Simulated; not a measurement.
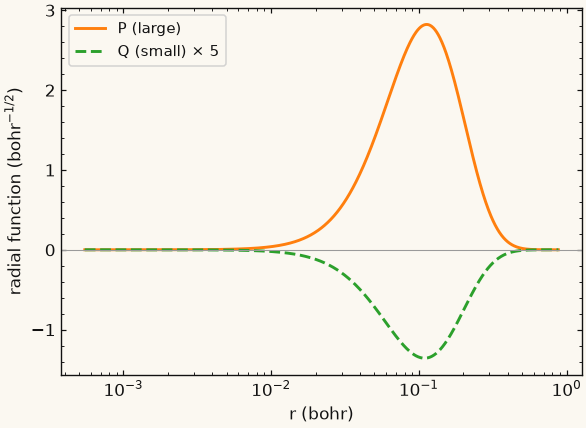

System: the uranium ion U⁶⁵⁺, configuration [Ar] 3d9 (3d3/2: 4, 3d5/2: 5). The calculation used the in-house radial solver at this level: Dirac Kohn-Sham, PBE, spin-unpolarised, spherical densities, finite nucleus.

```
Z 92
configuration [Ar] 3d9 4s0 4p0
relativity Dirac
functional pbe,pbe
spin unpolarised
j_filling energy
nucleus finite rms 5.8571 fm
c 137.035999084
```

The plot shows the large and small radial components of one occupied spinor.

### Which spinor (n, l, j) is it?

It is 3d5/2. The spinor has κ = −3: the large component has l = 2 and 0 radial nodes, the small one has l = 3. The small component carries 0.90 % of the norm; ⟨r⟩ = 0.135 bohr and the eigenvalue is −7481 eV. The nodes of P give n − l − 1 and its extent picks the shell; Q has as many nodes as P for κ < 0 and one more for κ > 0.

Run time: the run behind this took 0.06 s on one thread (processor not recorded).
